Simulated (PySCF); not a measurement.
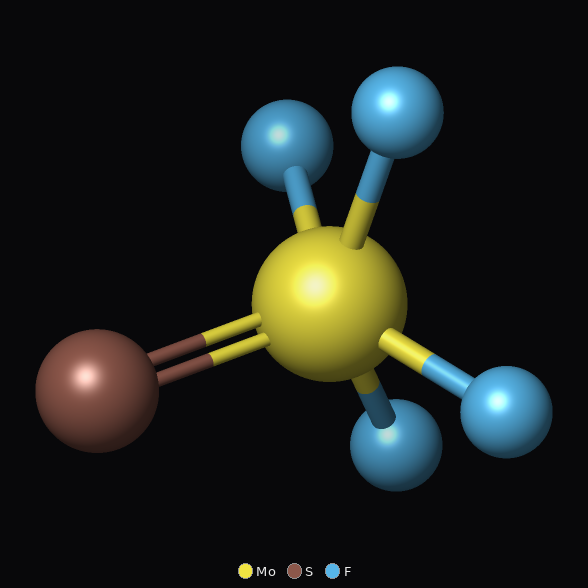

Simulated data, not a measurement (program: PySCF).

Rendered structure (ball-and-stick style). Double and triple bonds are drawn as two and three sticks.

The species has charge −1 and is a spin doublet.

Describe the molecule.

Formula MoSF4(-). As SMILES it reads `[F][Mo-]([F])([F])([F])=[S]`. The point group is C4v. It is an open-shell species. Coordination: 1 Mo square pyramidal.

Time and hardware: the PBE0-D3(BJ)/def2-SVP geometry optimisation behind this (6 atoms in its input) took 41 s on one thread (processor not recorded).
